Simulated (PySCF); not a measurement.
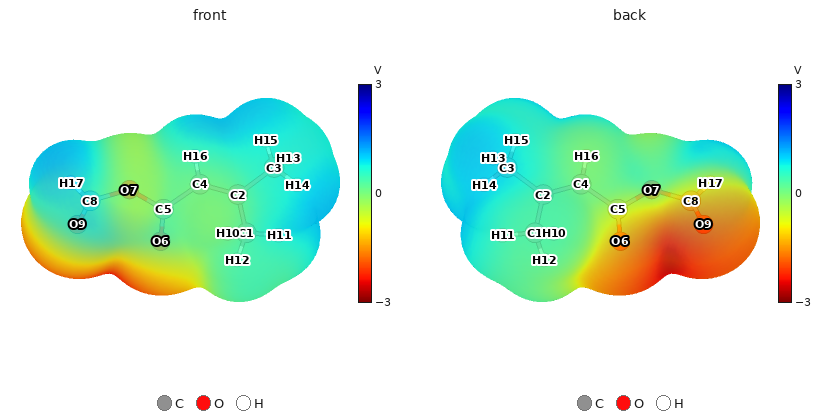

C₆H₈O₃. The electrostatic potential painted on the density surface at 0.001 e/bohr³, seen from the front and from behind; red is negative and blue positive.

Geometry: GFN2-xTB.

Method: PySCF 2.14.0, wB97X-D/pcSseg-1, SCF density, in a dichloromethane solvent model, non-relativistic.

```csv
atom,x (Å),y (Å),z (Å)
C,-1.3316,-1.1843,-0.8566
C,-1.1573,0.0960,-0.1163
C,-2.4022,0.8548,0.1933
C,0.0468,0.5607,0.2622
C,1.2952,-0.1275,-0.0059
O,1.4695,-1.1590,-0.5855
O,2.3537,0.6448,0.5095
C,3.6042,0.1765,0.6366
O,4.0004,-0.9299,0.4789
H,-0.9064,-2.0102,-0.2886
H,-2.3806,-1.3839,-1.0577
H,-0.7810,-1.1540,-1.7955
H,-3.0721,0.2352,0.7888
H,-2.9229,1.0984,-0.7323
H,-2.1939,1.7732,0.7349
H,0.1382,1.4927,0.7984
H,4.2330,1.0285,0.9582
```

Where is the surface potential most negative and most positive?

The most negative region (about −2.5 V, or −58 kcal/mol for a unit charge) lies over O6 and O9, the most positive (about +1.1 V, or +25 kcal/mol for a unit charge) over H17.

What dipole moment does the calculation give?

Its dipole moment is 6.03 D.

Run time: the wB97X-D/pcSseg-1 NMR shielding run behind this (17 atoms in its input) needed 47 s (wall time) on one thread of Arm Neoverse V1, with a peak memory of 0.99 GiB. The host was shared with other jobs, which can slow a run.
